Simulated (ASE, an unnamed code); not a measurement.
## h-BN/1T-TaS2 heterobilayer (59 atoms): a reference run and its variants

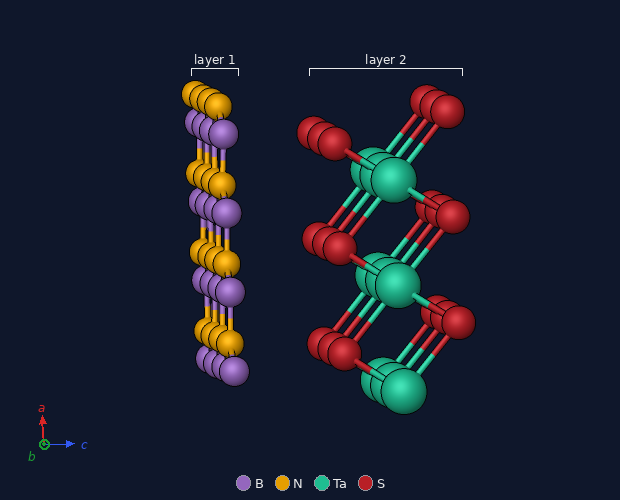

The cell (boron purple, nitrogen orange, tantalum teal, sulfur red).

The cell holds 59 atoms: 16 B, 16 N, 9 Ta and 18 S. Its edges and angles: a = 10.048 Å, b = 10.048 Å, c = 18.370 Å, α = 90.0°, β = 90.0°, γ = 120.0°. It derives from BN and TaS2. 16 cells of h-BN (a = 2.504 Å, strained +0.32 %) and 9 cells of 1T-TaS2 (a = 3.36 Å, -0.32 %) on one hexagonal cell, twist 0.00 deg; facing planes 3.31 Å apart; 12 Å of vacuum; displaced by a Gaussian of 0.01 Å. Regions: layer 1, 32 atoms (16 B and 16 N); layer 2, 27 atoms (9 Ta and 18 S). Vacuum lies along c.

Geometry: as built.

Reference run: Kohn-Sham DFT, PBE+D4, PAW (set soft_2), plane waves (unnamed code), cutoff 420 eV, k-mesh 2×2×1, fermi-dirac smearing of 0.025 eV.

* r.m.s. force component: 0.3149 eV/Å
* spacing of highest filled and lowest empty level: 0.008 eV
* SCF cycles: 15
* time: 3.7 min on 4 threads of Arm Neoverse V2, shared host

Q: Estimate how much each variant changes the results, and its time and memory.
- Γ point alone
- cutoff 600 eV
- cutoff 350 eV
- functional revPBE+D4
- support functions medium
- dispersion D3(BJ)+ATM

Differences are against the plane-wave reference (Kohn-Sham DFT, PBE+D4, PAW (set soft_2), plane waves), whose r.m.s. force component is 0.315 eV/Å. Energies are set beside the reference only for runs with its functional, potentials and electron count. Times are for 4 threads of Arm Neoverse V2, shared host. The reference's time includes Bader charges, the DOS and grids, which some other runs skip.

```csv
run,"Δ force, r.m.s. (meV/Å)",share of r.m.s. force (%),Δ energy (meV/atom),cycles,time,host memory (GiB)
reference,-,-,-,15,3.7 min,6.6
Γ point alone,144,45.7,11.6,17,15 s,1.6
cutoff 600 eV,0.161,0.0511,-1.92,15,1.9 min,5.6
cutoff 350 eV,3.09,0.982,18.5,15,50 s,5.3
functional revPBE+D4,20.4,6.48,-,15,64 s,6.6
support functions medium,0.536,0.170,-2.22,15,92 s,3.0
dispersion D3(BJ)+ATM,4.88,1.55,-,15,62 s,6.6
```

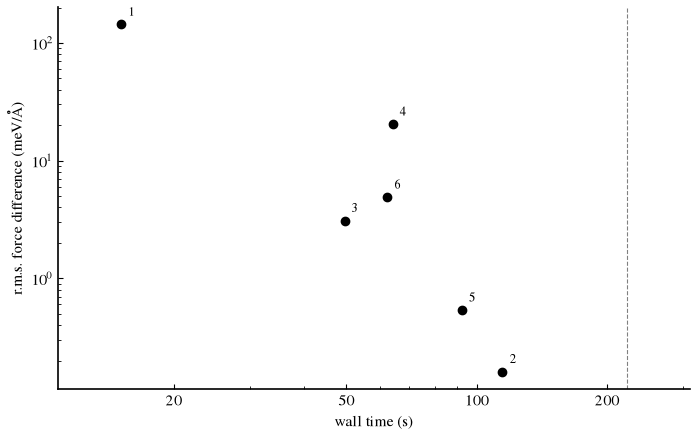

Force difference from the reference against wall time; the dashed line marks the reference's time. Points: 1 Γ point alone; 2 cutoff 600 eV; 3 cutoff 350 eV; 4 functional revPBE+D4; 5 support functions medium; 6 dispersion D3(BJ)+ATM.

Among the changes of functional, dispersion, potentials or spin set against this reference, functional revPBE+D4 moves the forces most, by 20 meV/Å r.m.s. (6.5 %). Among numerical settings the force difference runs from 0.16 meV/Å (cutoff 600 eV) to 144 meV/Å (Γ point alone). Differences between support functions and plane waves include what basis error the plane-wave run still has. The slab bears a dipole and has periodic images along its normal, so a spurious field crosses the vacuum. The electron count is odd and the run has no spin polarisation.

[Logs are printed without paths, hosts, clocks, repeated set-up lines and the standing remarks that a program may print on its own settings, such as how far it seeks lower states.]

[Hosts, paths, dates, database ids (printed as entryN), source tags and the programs' standing remarks are cut or masked in the printed files.]
